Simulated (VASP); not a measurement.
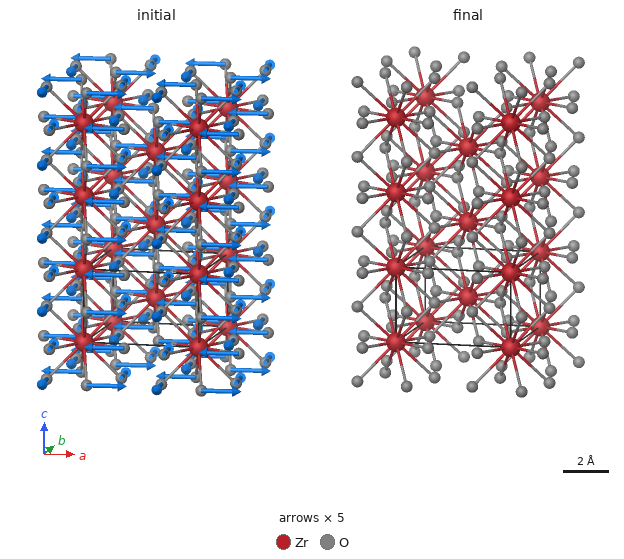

The structure of crystalline ZrO4 (a generated structure, set up in I4/m) before (left) and after (right) a relaxation, at one scale. The blue arrows give the displacements (the part carried along by the change of the cell is left out), magnified 5 times.

A ball-and-stick model of the conventional cell (2 times the calculation's cell), repeated 1 × 1 × 3 with one cell outlined, seen slightly off an axis. Lengths and directions refer to the drawn axes.

The run lets cell and atoms move.

The calculation used Kohn-Sham DFT of a periodic cell, PBE, VASP PAW PBE potentials, recommended in VASP 6.6.1.

The input:
```
SYSTEM = ZrO4
  ALGO = Normal
  EDIFF = 1E-6
  EDIFFG = -0.005
  ENCUT = 600
  GGA = PE
  IBRION = 2
  ISIF = 3
  ISMEAR = 0
  LASPH = .True.
  LCHARG = .False.
  LREAL = .False.
  LWAVE = .False.
  NELM = 60
  NSW = 60
  PREC = Accurate
  SIGMA = 0.05
```

Launched with:
```bash
cat potpaw_PBE.64/Zr_sv/POTCAR potpaw_PBE.64/O/POTCAR > POTCAR
mpirun -np 1 vasp_std > vasp.out
```

### Describe what moved and what it gained.

The run was cut off at its time limit before the relaxation converged, so the last structure is only a point on the way. The largest moves relative to the cell, 0.36 Å, are those of O atoms. Zr stays in place. Cell: a = b 5.299 → 5.308 Å (+0.2 %), c 3.324 → 3.407 Å (+2.5 %). Volume +2.9 %. Near-neighbour distances that change, for instance: O–Zr 2.370 → 2.076 Å, O–Zr 2.360 → 2.473 Å, Zr–Zr 3.324 → 3.407 Å. Bond angles that change, for instance: Zr–O–Zr 120.1° → 129.7°, Zr–O–Zr 89.5° → 87.1°. The space group stays I4/m (No. 87). The energy falls by 182 meV per atom in 13 geometry steps. Largest force component: 0.87 eV/Å at the start, 1 eV/Å at the end. The pressure goes from −4.98 to 12.09 GPa.

The PBE cell relaxation behind this (5 atoms in its input) was stopped at its time limit after 25 min of wall time on one MPI rank of Intel Xeon Platinum 8488C (Sapphire Rapids). The host was shared with other jobs, which can slow a run.
